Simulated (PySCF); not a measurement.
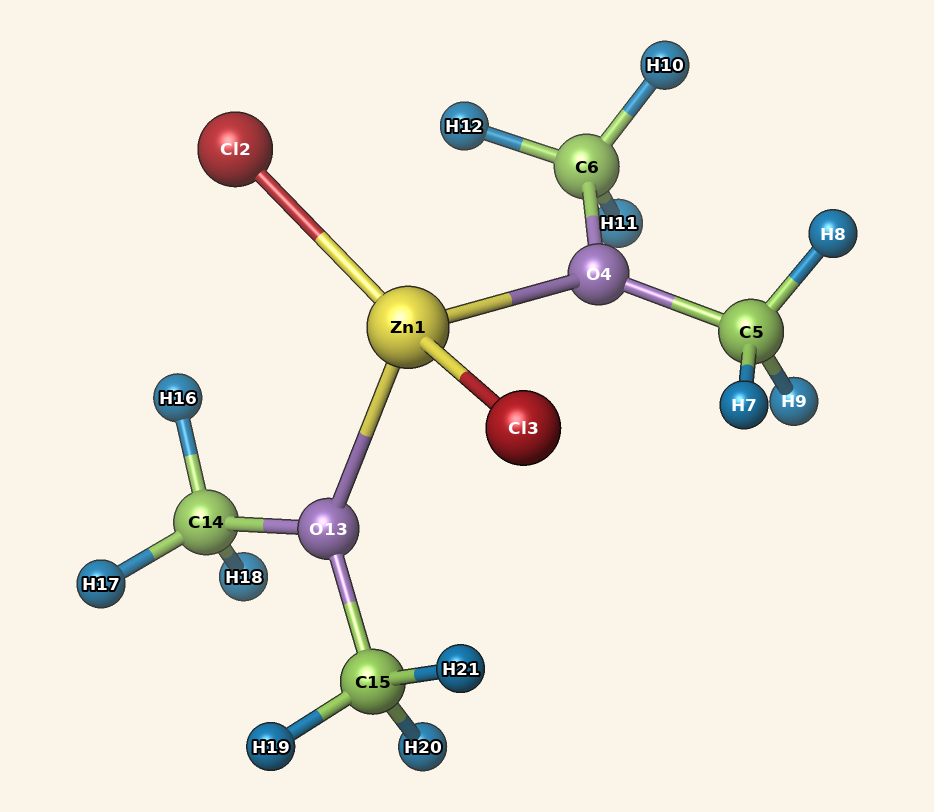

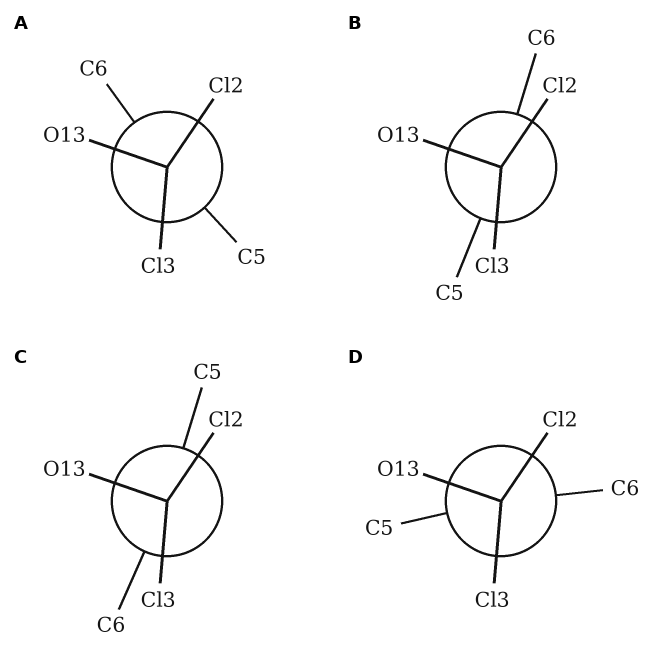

Depth is shown by fading: the farther an atom, the more it takes the colour of the background. Bonds that would overlap in a projection are set slightly apart. Computed geometry: PBE0-D3(BJ)/def2-SVP optimisation. No frequency run is at hand to confirm it as a minimum.

Q: Which Newman projection shows the view along Zn1–O4, with Zn1 in front?

A: B. The torsion angle Cl2–Zn1–O4–C5 is 163°, antiperiplanar (anti).

Cost: the PBE0-D3(BJ)/def2-SVP geometry optimisation behind this (21 atoms in its input) needed 24 min (wall time) on 2 threads of Intel Xeon Platinum 8259CL, with a peak memory of 1.2 GiB. The host was shared with other jobs.
